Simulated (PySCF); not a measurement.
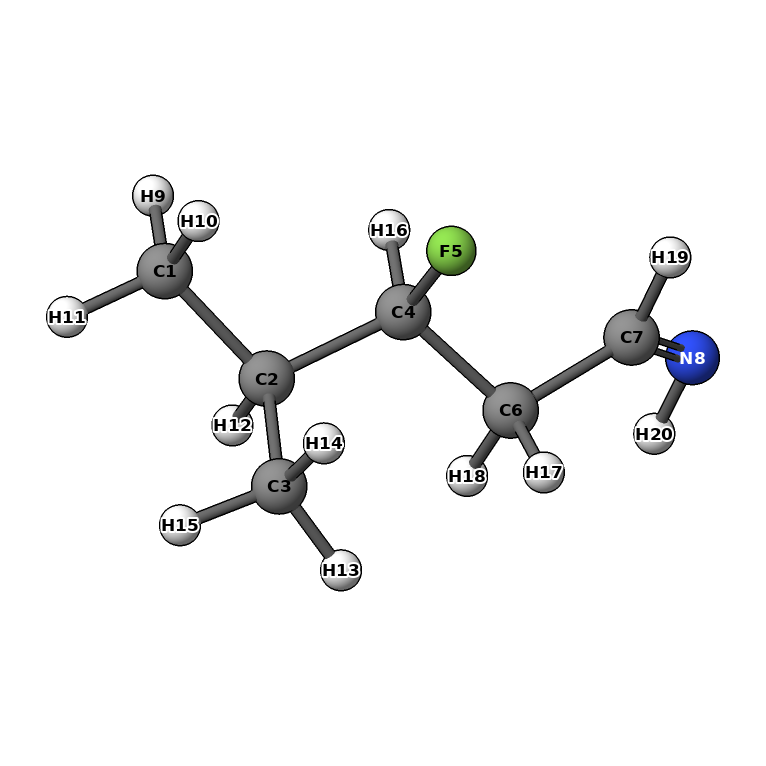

The questions are on isotropic NMR shieldings of the C atoms. Geometry: an end point of a reaction path computed with GFN2-xTB. Properties computed with GIAO PBE0/pcSseg-1 NMR shielding, non-relativistic, gas phase (PySCF 2.14.0).

List the isotropic NMR shieldings of the C atoms.

```csv
atom,σ (ppm)
C1,164.7
C2,148.7
C3,171.8
C4,90.0
C6,134.7
C7,11.6
```

Time and hardware: the PBE0/pcSseg-1 NMR shielding run behind this (20 atoms in its input) needed 28 s on one thread (processor not recorded).
